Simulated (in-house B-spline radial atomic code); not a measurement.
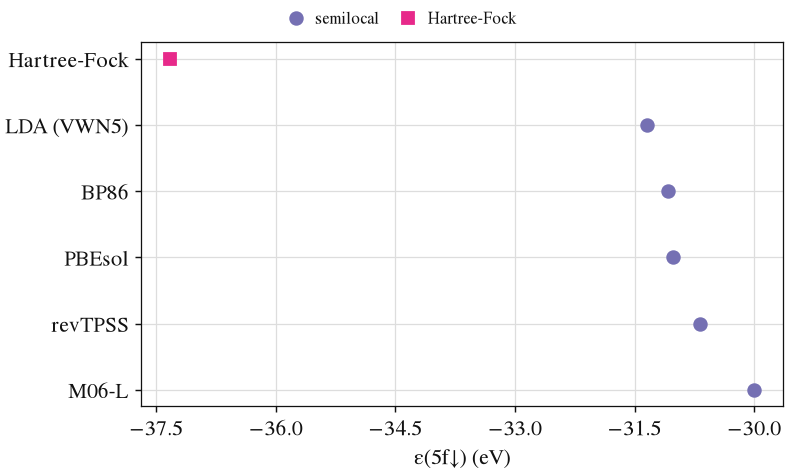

The Cf³⁺ ion in the configuration [Rn] 5f9 (high spin). All runs are scalar-relativistic, spin-polarised and spherical, computed with an in-house B-spline radial code (spin-free X2C). Hartree-Fock is the average over the configuration. The plot shows the eigenvalue (eV) of the 5f down orbital by 6 methods.

Q: How much do the methods differ, and in which order?

A: The deepest is Hartree-Fock (−37.3) and the shallowest M06-L (−30.0), a spread of 7.32 eV. In order (eV): Hartree-Fock (−37.3), LDA (VWN5) (−31.3), BP86 (−31.1), PBEsol (−31.0), revTPSS (−30.7), M06-L (−30.0). On the whole, exact exchange removes self-interaction and deepens occupied levels.

Time and hardware: 6 timed runs behind this took 0.2 to 2.6 s of wall time each (median 0.38 s), on one thread (processor not recorded).
